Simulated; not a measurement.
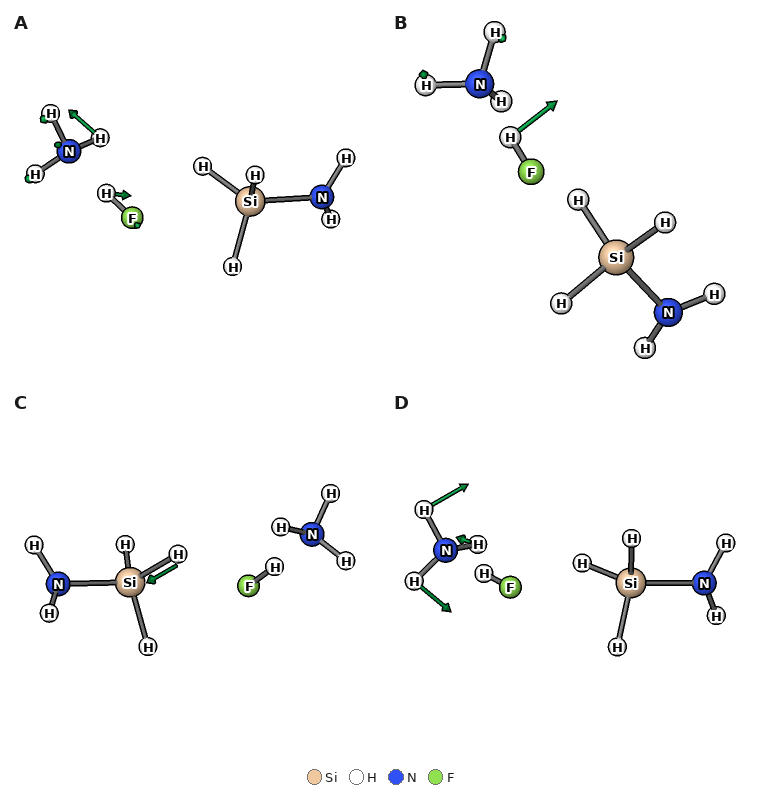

4 normal modes of one molecule or complex, as arrows. Harmonic vibrations computed with RKS PBE0-D4/def2-TZVP at a stationary point of the same level.

> Match the panels to the wavenumbers 310 cm⁻¹, 1060 cm⁻¹, 1657 cm⁻¹, 2139 cm⁻¹.

A: 310 cm⁻¹
B: 1060 cm⁻¹
C: 2139 cm⁻¹, Si–H stretching
D: 1657 cm⁻¹, H–N–H bending

Run time: the PBE0-D4/def2-TZVP vibrational analysis behind this (13 atoms in its input) took 66 s of wall time on 8 threads of Arm Neoverse V1. The host was shared with other jobs. The program was a development build.
